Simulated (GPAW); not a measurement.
## 1 ML Co on Ir(001), 3 substrate layers: which magnetic order is lowest

Does 1 ML Co on Ir(001), 3 substrate layers prefer parallel or opposed moments, or none?

Program: GPAW 26.7.0. Level of theory: PBE; plane waves with GPAW's PAW setups, scalar-relativistic. Results are calculated unless marked as measured.

## (1) The starting structure

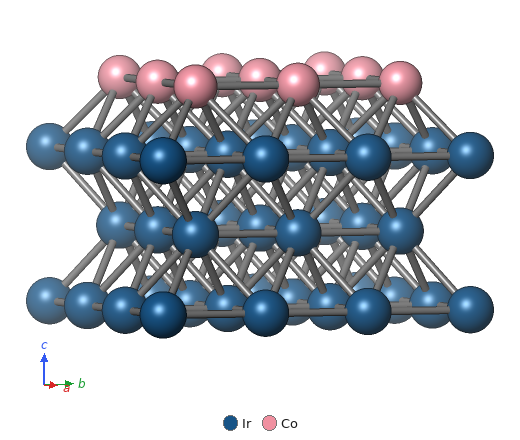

The starting structure, seen from the side, with the c axis up (iridium blue, cobalt pink). 3×3×1 cells are drawn. Some periodic images of atoms are drawn too.

The cell holds 4 atoms: 3 Ir and 1 Co. Cell: a = 2.709 Å, b = 2.709 Å, c = 19.596 Å, α = 90.0°, β = 90.0°, γ = 90.0°. pseudomorphic film on the substrate's lattice, hard-sphere layer spacings, unrelaxed, 14 A of vacuum. Vacuum lies along c.

## (2) Start 1: ferro +

The parallel start comes first: it fits the smallest cell, keeps the most symmetry and shows whether parallel moments form.

File order1.py:

```python
import json
import numpy as np
from ase import Atoms
from ase.parallel import paropen, parprint
from gpaw import GPAW

atoms = Atoms(['Ir', 'Ir', 'Ir', 'Co'],
    cell=[[2.709068, 0.0, 0.0],
         [0.0, 2.709068, 0.0],
         [0.0, 0.0, 19.595874]],
    scaled_positions=[[0.0, 0.0, 0.357218],
         [0.5, 0.5, 0.454973],
         [0.0, 0.0, 0.552729],
         [0.5, 0.5, 0.642782]],
    pbc=True,
    magmoms=[0.0, 0.0, 0.0, 2.0])
atoms.calc = GPAW(mode={'name': 'pw', 'ecut': 500},
    xc='PBE',
    kpts={'size': (12, 12, 1), 'gamma': True},
    occupations={'name': 'fermi-dirac', 'width': 0.05},
    convergence={'density': 1e-05, 'energy': 1e-05},
    maxiter=250,
    symmetry={'tolerance': 1e-4},
    txt='order1.txt')
e = atoms.get_potential_energy(force_consistent=True)
res = {'free_energy': e, 'energy_sigma0': atoms.get_potential_energy(), 'fermi_energy': atoms.calc.get_fermi_level()}
res['moments'] = atoms.get_magnetic_moments().tolist()
res['total'] = atoms.get_magnetic_moment()
parprint('site moments (muB):', np.round(res['moments'], 3))
parprint(f"total moment: {res['total']:.3f} muB")
parprint(f'free energy: {e:.6f} eV')
atoms.calc.write('order1.gpw')
with paropen('results.json', 'w') as f:
    json.dump(res, f)
```

The run is started by

```sh
$ OMP_NUM_THREADS=1 mpirun -n 4 gpaw python order1.py > order1.log
```

Numbers of over 12 decimals in the logs are rounded to 6 here.

Output:

```text
site moments (muB): [ 0.112 -0.04   0.205  1.895]
total moment: 2.206 muB
free energy: -33.734903 eV

--- order1.txt ---
Input parameters:
  mode=PW(ecut=500),
  convergence={'density': 1e-05, 'energy': 1e-05},
  kpts=MonkhorstPack(size=(12, 12, 1), gamma=True),
  maxiter=250,
  occupations=Occupations(name='fermi-dirac', width=0.05),
  symmetry=Symmetry(tolerance=0.0001),
  xc=XC(name='PBE')

Diagonalizing LCAO Hamiltonian
Converting LCAO to pw mode
   .------.
  /|      |
 * |      |
 | |      |
 | |      |
 | |      |
 | |      |
 | |      |
 | |      |
 | |      |
 | |  Co  |
 | |      |
 | |      |
 Ir|      |
 | |  Ir  |
 | |      |
 | |      |
 Ir|      |
 | |      |
 | |      |
 | |      |
 | |      |
 | |      |
 | |      |
 | .------.
 |/      /
 *------*

Atoms  # Å, Bohr magnetons
|   | symbol |        x |        y |         z |    initial magnetic moments |
|---|--------|----------|----------|-----------|-----------------------------|
| 0 |     Ir | 0.000000 | 0.000000 |  6.999999 | ( 0.0000,  0.0000,  0.0000) |
| 1 |     Ir | 1.354534 | 1.354534 |  8.915594 | ( 0.0000,  0.0000,  0.0000) |
| 2 |     Ir | 0.000000 | 0.000000 | 10.831208 | ( 0.0000,  0.0000,  0.0000) |
| 3 |     Co | 1.354534 | 1.354534 | 12.595875 | ( 0.0000,  0.0000,  2.0000) |

Unit cell  # Å
| periodic |        x |        y |         z |   lengths |    angles |
|----------|----------|----------|-----------|-----------|-----------|
|      yes | 2.709068 | 0.000000 |  0.000000 |  2.709068 | 90.000000 |
|      yes | 0.000000 | 2.709068 |  0.000000 |  2.709068 | 90.000000 |
|      yes | 0.000000 | 0.000000 | 19.595874 | 19.595874 | 90.000000 |

Number of symmetries: 8

BZ-sampling:
  Number of BZ points: 144
  Number of IBZ points: 28

  Monkhorst-Pack size: [12, 12, 1]
  Monkhorst-Pack shift: [0.041667, 0.041667, 0.0]

K-points  # in reciprocal-cell coordinates
|     |                                coordinates |     weight |
|-----|--------------------------------------------|------------|
|   0 | ( -0.00000000,  -0.00000000,   0.00000000) | 0.00694444 |
|   1 | (  0.08333333,  -0.00000000,   0.00000000) | 0.02777778 |
|   2 | (  0.08333333,   0.08333333,   0.00000000) | 0.02777778 |
|   3 | (  0.16666667,  -0.00000000,   0.00000000) | 0.02777778 |
|   4 | (  0.16666667,   0.08333333,   0.00000000) | 0.05555556 |
|   5 | (  0.16666667,   0.16666667,   0.00000000) | 0.02777778 |
|   6 | (  0.25000000,  -0.00000000,   0.00000000) | 0.02777778 |
|   7 | (  0.25000000,   0.08333333,   0.00000000) | 0.05555556 |
|   8 | (  0.25000000,   0.16666667,   0.00000000) | 0.05555556 |
|   9 | (  0.25000000,   0.25000000,   0.00000000) | 0.02777778 |
| ... |                                            |            |
|  27 | (  0.50000000,   0.50000000,   0.00000000) | 0.00694444 |

Plane wave coefficients: 3686
Cutoff: 500.0 eV

Spin-components: 2 (collinear spins)
Bands:           38
Projectors:      24
Spin-degeneracy: 1
Datatype:        complex128

Parallelization:
  kpt:    4
  domain: 1
  band:   1

Density:
  Valence electrons: 54.0
  Components: 2
  Grid points: [ 14  14 105]
  Charge: 0.0  # |e|

Potential:
  Grid points: [ 14  14 105]

species:
  Ir:
    name:    Iridium
    Z:       77.0
    valence: 15
    core:    62
    charge:  0.0  # [|e|]
    compensation charges:
      type: gauss
      rc: 0.40  # [Å]
      lmax: 2
    cutoffs:
      filter: 2.40  # [Å]
      core: 2.36  # [Å]
    projectors
    | kind |    occ | energy [eV] | rcut [Å] |
    |------|--------|-------------|----------|
    |   6s |  2.000 |      -6.307 |    1.296 |
    |   5p |  6.000 |     -54.741 |    1.328 |
    |   6p |  0.000 |      -1.224 |    1.328 |
    |   5d |  7.000 |      -7.169 |    1.286 |
    |    s |        |      20.905 |    1.296 |
    |    d |        |      20.043 |    1.286 |

    Using partial waves for Ir as LCAO basis

  Co:
    name:    Cobalt
    Z:       27.0
    valence: 9
    core:    18
    charge:  0.0  # [|e|]
    compensation charges:
      type: gauss
      rc: 0.32  # [Å]
      lmax: 2
    cutoffs:
      filter: 1.87  # [Å]
      core: 2.55  # [Å]
    projectors
    | kind |    occ | energy [eV] | rcut [Å] |
    |------|--------|-------------|----------|
    |   4s |  2.000 |      -5.469 |    1.005 |
    |   4p |  0.000 |      -1.277 |    1.058 |
    |   3d |  7.000 |      -8.205 |    1.005 |
    |    s |        |      21.742 |    1.005 |
    |    p |        |      25.934 |    1.058 |
    |    d |        |      19.007 |    1.005 |

    Using partial waves for Co as LCAO basis

Reference energy: -1491357.257913  # eV

eigensolver:
  PPCG
  Converge bands: occupied
  niter=2

density mixing:
  MSR1-Mixer
  Pratt-step length: 0.05
  Maximum mixing coefficient: 0.75
  Old densities: 10
  SVD Regularization: 0.005
  Good broyden scale: 1.0
  Trust region scale: 1.0
  Backstep threshold: 4.0
  History deletion threshold: 6.0
  Fourier metric: weight=20.0, sigma=0.015

occupation numbers:
  Fermi-Dirac:
    width: 0.0500  # eV

poisson solver:
  ecut: 4000.0  # eV

xc functional:
  name: PBE with 2 nearest neighbor stencil

convergence criteria:
- Maximum integral of absolute [dens]ity change: 1e-05 electrons / valence electron
- Maximum [total energy] change in last 3 cyles: 1e-05 eV / valence electron
- Maximum integral of absolute [eigenst]ate change: 4e-08 eV^2 / valence electron
maximum number of iterations: 250

SCF iterations
|iter     |      energy | eigst |  dens |  magmom |
|---------|-------------|-------|-------|---------|
|iter:   1|       0s |  -36.216222 | +0.25 |       |  +2.0015|
|iter:   2|       2s |  -49.267386 | -0.82 | -0.90 |  +1.9289|
|iter:   3|       3s |  -34.562034 | -1.27 | -0.70 |  +1.9524|
|iter:   4|       5s |  -34.198633 | -2.45 | -1.19 |  +1.9603|
|iter:   5|       7s |  -34.064041 | -1.89 | -1.19 |  +1.9252|
|iter:   6|       8s |  -33.864638 | -2.43 | -1.28 |  +1.9768|
|iter:   7|      10s |  -33.777346 | -2.03 | -1.41 |  +2.0325|
|iter:   8|      12s |  -33.648515 | -2.59 | -1.41 |  +2.0649|
|iter:   9|      13s |  -33.655603 | -2.85 | -1.66 |  +2.0687|
|iter:  10|      15s |  -33.661276 | -2.85 | -1.68 |  +2.1032|
|iter:  11|      17s |  -33.681903 | -3.15 | -1.84 |  +2.1005|
|iter:  12|      18s |  -33.701446 | -3.08 | -1.97 |  +2.0987|
|iter:  13|      20s |  -33.715366 | -3.31 | -2.19 |  +2.1125|
|iter:  14|      21s |  -33.708563 | -3.55 | -2.03 |  +2.1462|
|iter:  15|      23s |  -33.707867 | -4.56 | -2.56 |  +2.1534|
|iter:  16|      25s |  -33.708097 | -4.71 | -2.67 |  +2.1759|
|iter:  17|      26s |  -33.708718 | -4.86 | -3.12 |  +2.1956|
|iter:  18|      27s |  -33.708433 | -4.93 | -2.90 |  +2.2012|
|iter:  19|      29s |  -33.708482c| -5.75 | -3.40 |  +2.2037|
|iter:  20|      31s |  -33.708470c| -6.01 | -3.48 |  +2.2062|
|iter:  21|      33s |  -33.708485c| -6.36 | -3.66 |  +2.2053|
|iter:  22|      34s |  -33.708486c| -6.19 | -3.82 |  +2.2070|
|iter:  23|      36s |  -33.708485c| -6.76 | -4.14 |  +2.2068|
|iter:  24|      38s |  -33.708480c| -7.43c| -4.12 |  +2.2066|
|iter:  25|      39s |  -33.708481c| -7.49c| -4.45 |  +2.2064|
|iter:  26|      40s |  -33.708479c| -8.15c| -4.97 |  +2.2063|
|iter:  27|      41s |  -33.708480c| -8.03c| -4.66 |  +2.2061|
|iter:  28|      42s |  -33.708480c| -8.61c| -5.27c|  +2.2060|

Converged in 28 steps
Energy contributions relative to reference atoms: (reference = -1491357.257913)

Energy contributions:
  Kinetic:          14.051074
  Coulomb:         -12.625696
  Zero:             -0.598886
  External:          0.000000
  Xc:              -34.508549
  Entropy:          -0.052848
  Spinorbit:         0.000000
  ----------------------------
  Free energy:     -33.734903
  Extrapolated:    -33.708480

dipole moment: (-19.628530, -19.628530, 0.076449)  # |e|*Ang

Total magnetic moment: (0.000000, 0.000000, 2.206023)

Local magnetic moments
|        x |        y |         z |
|----------|----------|-----------|
| 0.000000 | 0.000000 |  0.111999 |  # Ir   0
| 0.000000 | 0.000000 | -0.040084 |  # Ir   1
| 0.000000 | 0.000000 |  0.205379 |  # Ir   2
| 0.000000 | 0.000000 |  1.894770 |  # Co   3

Fermi level: 2.100
Eigenvalues  # (at kpt = [-0.000, -0.000, 0.000])
| band index |      eig [eV] | occ [0-1] |      eig [eV] | occ [0-1] |
|------------|---------------|-----------|---------------|-----------|
|          0 |       -47.810 |     1.000 |       -47.792 |     1.000 |
|        ... |               |           |               |           |
|         19 |        -0.226 |     1.000 |         0.483 |     1.000 |
|         20 |        -0.034 |     1.000 |         0.617 |     1.000 |
|         21 |        -0.034 |     1.000 |         0.732 |     1.000 |
|         22 |         0.045 |     1.000 |         0.732 |     1.000 |
|         23 |         0.382 |     1.000 |         1.411 |     1.000 |
|         24 |         0.652 |     1.000 |         1.882 |     0.987 |
|         25 |         1.316 |     1.000 |         2.206 |     0.106 |
|         26 |         1.316 |     1.000 |         2.206 |     0.106 |
|         27 |         1.460 |     1.000 |         2.238 |     0.059 |
|         28 |         2.275 |     0.029 |         2.365 |     0.005 |
|         29 |         2.400 |     0.002 |         2.951 |     0.000 |
|         30 |         3.056 |     0.000 |         3.241 |     0.000 |
|         31 |         3.056 |     0.000 |         3.287 |     0.000 |
|         32 |         3.103 |     0.000 |         3.287 |     0.000 |
|         33 |         3.782 |     0.000 |         3.886 |     0.000 |
|        ... |               |           |               |           |
|         37 |        10.175 |     0.000 |        10.219 |     0.000 |

No gap
No difference between direct/indirect transitions
```

Run time: 48 s. Hardware: 4 MPI ranks of Intel Xeon 6975P-C (Granite Rapids), shared host; peak memory 1 GiB.

Spin moment in the augmentation sphere by atom:

| atom | spin moment in the augmentation sphere (μB) |
| --- | --- |
| Ir1 | 0.11 |
| Ir2 | -0.04 |
| Ir3 | 0.21 |
| Co4 | 1.89 |

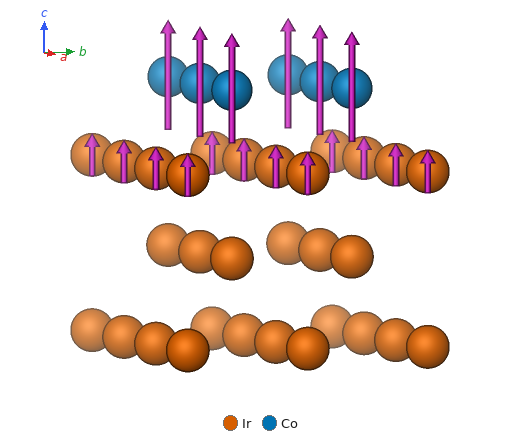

Spin moment in the augmentation sphere as arrows, the longest 1.89 μB. Up and down stand for the sign. Arrows give size and sign along the axis of quantisation, drawn up and down the page. Each arrow also spans its atom, so small moments look longer than they are. 3×2×1 cells are drawn. Some periodic images of atoms are drawn too.

This step gave:

- magnetization: 2.206 μB
- final state: ferromagnetic

After 28 cycles the largest moment stands at 1.89 μB.

(Continued in part 2 of 2.)

[Logs and program files are shortened in this print: banners, set-up blocks, solver, clock and traceback lines can be left out without a mark of their own.]

[Logs are printed without paths, hosts, clocks, repeated set-up lines and the standing remarks that a program may print on its own settings, such as how far it seeks lower states.]

[Hosts, paths, dates, database ids (printed as entryN), source tags and the programs' standing remarks are cut or masked in the printed files.]

[Where a cell is said to come from a database of computed structures, the database is the Materials Project.]
